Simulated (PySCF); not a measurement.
# methyl ethyl disulfide (C₃H₈S₂): runs on many settings, part 2 of 2

PySCF 2.14.0. Atoms count from 0. Earlier steps stand in the parts before.

### 6 J couplings: KT3/3-21G in chloroform

Job settings and geometry (Å):

```
{"job": {"kind": "j", "xc": "KT3", "basis": "3-21G", "solvent": "chloroform", "scf": {"conv": 1e-06, "aux": "def2-qzvpp-jkfit"}}, "charge": 0, "multiplicity": 1}
C     -2.022670     0.266196    -0.530603
C     -1.099823    -0.791285     0.035547
S     -0.115385    -0.155199     1.450059
S      1.057664     1.248971     0.579892
C      2.533620     0.285019     0.104885
H     -1.447405     1.119607    -0.885801
H     -2.590656    -0.142189    -1.364086
H     -2.716456     0.611398     0.232385
H     -0.401190    -1.163169    -0.713779
H     -1.654583    -1.628775     0.455509
H      3.243608     0.997171    -0.300798
H      2.265616    -0.447940    -0.649741
H      2.943271    -0.199317     0.985059
```

Method: KT3/3-21G indirect spin-spin coupling, non-relativistic, IEF-PCM chloroform.

Log:

```text
final grid: 100096 points
cycle   1  E = -918.4203588588  dE = -2.636e-01  |g| = 3.322e-01  |ddm| = 3.503e+00
cycle   2  E = -918.4084612345  dE =  1.190e-02  |g| = 4.016e-01  |ddm| = 8.675e-01
cycle   3  E = -918.4520931230  dE = -4.363e-02  |g| = 4.919e-02  |ddm| = 5.102e-01
cycle   4  E = -918.4527604246  dE = -6.673e-04  |g| = 1.856e-02  |ddm| = 1.184e-01
cycle   5  E = -918.4528619263  dE = -1.015e-04  |g| = 3.501e-03  |ddm| = 2.724e-02
cycle   6  E = -918.4528649396  dE = -3.013e-06  |g| = 8.001e-04  |ddm| = 4.870e-03
cycle   7  E = -918.4528651421  dE = -2.025e-07  |g| = 1.606e-04  |ddm| = 1.481e-03
converged SCF energy = -918.4528651421

Indirect spin-spin couplings (Hz)
  i      j    bonds     total        FC       PSO       DSO        SD
  0 C    1 C    1     24.705    24.921    -0.426     0.209         -
  0 C    2 S    2      0.485     0.688    -0.205     0.003         -
  0 C    3 S    3     -0.020    -0.004    -0.019     0.003         -
  0 C    4 C    4      0.233     0.262     0.011    -0.040         -
  0 C    5 H    1    104.496   102.688     0.987     0.821         -
  0 C    6 H    1    101.017    99.206     1.074     0.738         -
  0 C    7 H    1    104.064   102.268     1.017     0.778         -
  0 C    8 H    2     -1.694    -1.657     0.104    -0.141         -
  0 C    9 H    2     -3.342    -3.274     0.100    -0.169         -
  0 C   10 H    5     -0.189    -0.040     0.052    -0.202         -
  1 C    2 S    1     -8.285    -8.609     0.276     0.047         -
  1 C    3 S    2      1.151     0.697     0.454     0.000         -
  1 C    4 C    3     -0.586    -0.606     0.031    -0.011         -
  1 C    5 H    2     -5.181    -5.214     0.082    -0.049         -
  1 C    6 H    2     -1.069    -1.156     0.198    -0.112         -
  1 C    7 H    2     -4.791    -4.739     0.034    -0.087         -
  1 C    8 H    1    113.770   112.146     0.587     1.037         -
  1 C    9 H    1    111.595   109.998     0.596     1.002         -
  1 C   10 H    4     -0.309    -0.139     0.076    -0.246         -
  1 C   11 H    4      0.719     0.578    -0.048     0.188         -
  1 C   12 H    4      0.511     0.620     0.048    -0.157         -
  2 S    4 C    2      1.166     0.886     0.282    -0.002         -
  2 S    5 H    3      0.787     0.823    -0.049     0.013         -
  2 S    6 H    3      2.548     2.789    -0.136    -0.105         -
  2 S    7 H    3      0.198     0.325    -0.144     0.017         -
  2 S    8 H    2      0.156     0.393    -0.228    -0.008         -
  2 S    9 H    2      5.050     4.762     0.289    -0.002         -
  2 S   10 H    3      1.763     1.943    -0.056    -0.124         -
  2 S   11 H    3      1.194     1.099     0.092     0.004         -
  2 S   12 H    3     -0.086    -0.245     0.138     0.021         -
  3 S    4 C    1     -8.808    -9.435     0.588     0.039         -
  3 S    8 H    3      1.468     1.296     0.149     0.023         -
  3 S    9 H    3      0.605     0.780    -0.050    -0.126         -
  3 S   10 H    2      4.654     4.248     0.429    -0.023         -
  3 S   11 H    2      0.319     0.446    -0.099    -0.028         -
  3 S   12 H    2      0.232     0.334    -0.073    -0.029         -
  4 C    6 H    5     -0.167    -0.045     0.062    -0.184         -
  4 C    7 H    5     -0.202    -0.012     0.076    -0.265         -
  4 C    8 H    4      0.594     0.447    -0.045     0.192         -
  4 C    9 H    4     -0.226    -0.071     0.078    -0.232         -
  4 C   10 H    1    107.111   105.613     0.729     0.770         -
  4 C   11 H    1    111.440   109.919     0.717     0.804         -
  4 C   12 H    1    113.099   111.617     0.689     0.794         -
  5 H    6 H    2    -16.609   -15.433     1.111    -2.287         -
  5 H    7 H    2    -15.747   -14.700     1.067    -2.114         -
  5 H    8 H    3      3.205     3.253     0.128    -0.177         -
  5 H    9 H    3     10.711    12.293     1.046    -2.628         -
  5 H   10 H    6     -0.366     0.010     0.034    -0.410         -
  5 H   12 H    6     -0.771    -0.029     0.204    -0.946         -
  6 H    7 H    2    -16.256   -14.964     1.138    -2.430         -
  6 H    8 H    3      2.017     2.181     0.147    -0.311         -
  6 H    9 H    3      2.175     2.473     0.219    -0.518         -
  6 H   10 H    6     -0.533     0.003     0.250    -0.786         -
  6 H   12 H    6     -0.669    -0.019     0.312    -0.962         -
  7 H    8 H    3     10.797    12.383     1.049    -2.635         -
  7 H    9 H    3      3.528     3.654     0.135    -0.262         -
  7 H   10 H    6     -0.733     0.001     0.287    -1.022         -
  7 H   11 H    6     -0.508     0.049     0.273    -0.830         -
  7 H   12 H    6     -0.766     0.014     0.280    -1.060         -
  8 H    9 H    2    -15.564   -14.749     1.024    -1.839         -
  8 H   11 H    5      1.374    -0.173    -0.750     2.297         -
  9 H   10 H    5     -0.173     0.709     0.387    -1.269         -
  9 H   12 H    5     -0.656    -0.049     0.202    -0.809         -
 10 H   11 H    2    -15.796   -14.523     1.111    -2.384         -
 10 H   12 H    2    -16.111   -14.807     1.130    -2.434         -
 11 H   12 H    2    -12.377   -11.161     1.114    -2.330         -
```

It took 4.3 s on 1 thread of Arm Neoverse V1, shared host; peak memory 0.65 GiB.

This basis has no tight s functions, so the Fermi-contact terms are rough.

Beyond four bonds or across contacts, the largest of 1 Hz or more: H8–H11 1.4 Hz.

Couplings of 1 Hz or more over one to four bonds, nine at most for each number, with means over like pairs (isotopes 13C, 1H, 33S):

| pair | bonds | J (Hz) | Fermi contact (Hz) |
| --- | --- | --- | --- |
| C1–H8 | 1 | 112.7 | 111.1 |
| C4–H10 | 1 | 110.5 | 109.0 |
| C0–H5 | 1 | 103.2 | 101.4 |
| C0–C1 | 1 | 24.7 | 24.9 |
| S3–C4 | 1 | -8.8 | -9.4 |
| C1–S2 | 1 | -8.3 | -8.6 |
| H5–H6 | 2 | -16.2 | -15.0 |
| H8–H9 | 2 | -15.6 | -14.7 |
| H10–H11 | 2 | -14.8 | -13.5 |
| C1–H5 | 2 | -3.7 | -3.7 |
| S2–H8 | 2 | 2.6 | 2.6 |
| C0–H8 | 2 | -2.5 | -2.5 |
| S3–H10 | 2 | 1.7 | 1.7 |
| S2–C4 | 2 | 1.2 | 0.9 |
| C1–S3 | 2 | 1.2 | 0.7 |
| H5–H8 | 3 | 5.4 | 6.0 |
| S2–H5 | 3 | 1.2 | 1.3 |
| S3–H8 | 3 | 1.0 | 1.0 |

Means hide unlike values in this fixed geometry: C1–H5 from -5.2 to -1.1 Hz; S2–H8 from 0.2 to 5.0 Hz; S3–H10 from 0.2 to 4.7 Hz. They hold only if the pairs exchange fast.

The spin-dipole term was not solved, so all couplings lack that part.

The response was solved for the nuclei of C, H alone, so couplings that need other nuclei can be missing.

Quadrupole couplings from the field gradients of the same density:

| atom | isotope | eQq/h (MHz) | η |
| --- | --- | --- | --- |
| S3 | 33S | 42.6 | 0.59 |
| S2 | 33S | 42.4 | 0.60 |

Shifts (BLYP/pcSseg-1, unscaled) and these couplings together give the proton spectrum at 300 MHz below.

1H NMR δ 2.60 (q, J = 5.4 Hz, 2H), 2.29 (s, 3H), 1.41 (t, J = 5.4 Hz, 3H). The letters are first-order; like nuclei with unlike couplings give more lines.

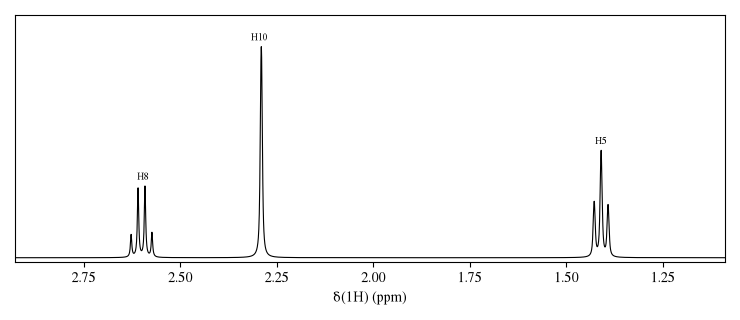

Simulated proton spectrum at 300 MHz, by exact diagonalisation of each spin system; lines 1.2 Hz wide, exchangeable protons uncoupled.

### 7 Run by run: electronic excitations

Excitations and ground-state properties, with basis size and wall time:

| run | lowest singlet (eV) | brightest (eV) | f | gap (eV) | α (Å³) | μ (D) | functions | time |
| --- | --- | --- | --- | --- | --- | --- | --- | --- |
| PBE0/def2-SVPD | 4.99 | 7.65 | 0.187 | 6.49 | 12.00 | 2.12 | 178 | 46 s |
| BP86/def2-SVPD | 4.70 | 7.11 | 0.150 | 4.41 | 12.47 | 2.05 | 178 | 30 s |

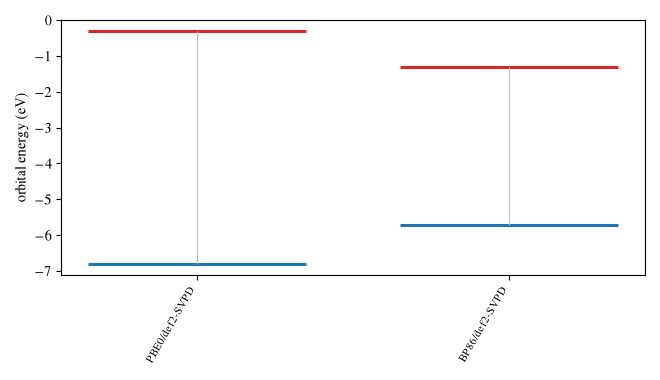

HOMO (blue) and LUMO (red) run by run.

### 8 What came out

The summary covers parts 1 to 2.

```
                                                                          quantity                                            value
                                                   lowest singlet (PBE0/def2-SVPD)                      4.99 eV (249 nm), f = 0.003
                                          brightest single state of those computed                     state 15, 7.65 eV, f = 0.187
                                13C shifts against TMS (BLYP/pcSseg-1, chloroform)                             40.7, 29.6, 17.6 ppm
1H shifts against TMS (BLYP/pcSseg-1, chloroform, means over atoms taken as alike)                             2.60, 2.29, 1.41 ppm
                                       shieldings of S (BLYP/pcSseg-1, chloroform)                           S2 349.7, S3 459.2 ppm
                                         largest coupling of the table (KT3/3-21G)   1J(C,H) C1–H8, 112.7 Hz (mean over like pairs)
                                                       range of the lowest singlet                                  4.70 to 4.99 eV
                                                     property runs in this session  5, of which 1 failed and 0 gave unsound results
```

**Reading.** Single values in the summary come from the first sound run of each kind (PBE0/def2-SVPD; BLYP/pcSseg-1; KT3/3-21G), which need not be the best level. The lowest singlet, at 4.99 eV, is HOMO−1→LUMO 0.91 and is weak; of the 25 states computed, the strongest absorption comes from state 15 at 7.65 eV. At PBE0/def2-SVPD, states above −ε(HOMO) (6.80 eV) lie where TDDFT describes them poorly and they hang on the basis; the brightest is among them. At BLYP/pcSseg-1: Shielding is most anisotropic at S3 (span 427 ppm, paramagnetic term -598 ppm). The basis of KT3/3-21G has no polarisation functions, so its couplings are far from converged. Of the pairs tabulated at KT3/3-21G, C1–H8 (mean over like pairs) couples most strongly (112.7 Hz; Fermi contact 111.1 Hz). Couplings across rotatable bonds belong to this one conformer; where others are populated, the observed values are averages. The lowest singlet runs from 4.70 eV (BP86/def2-SVPD) to 4.99 eV (PBE0/def2-SVPD), while the orbital gap spans 4.41 to 6.49 eV: the excitation energy moves far less from run to run than the orbital gap does. The lowest state need not be the same one in every run. Couplings from bases without tight functions are rough.
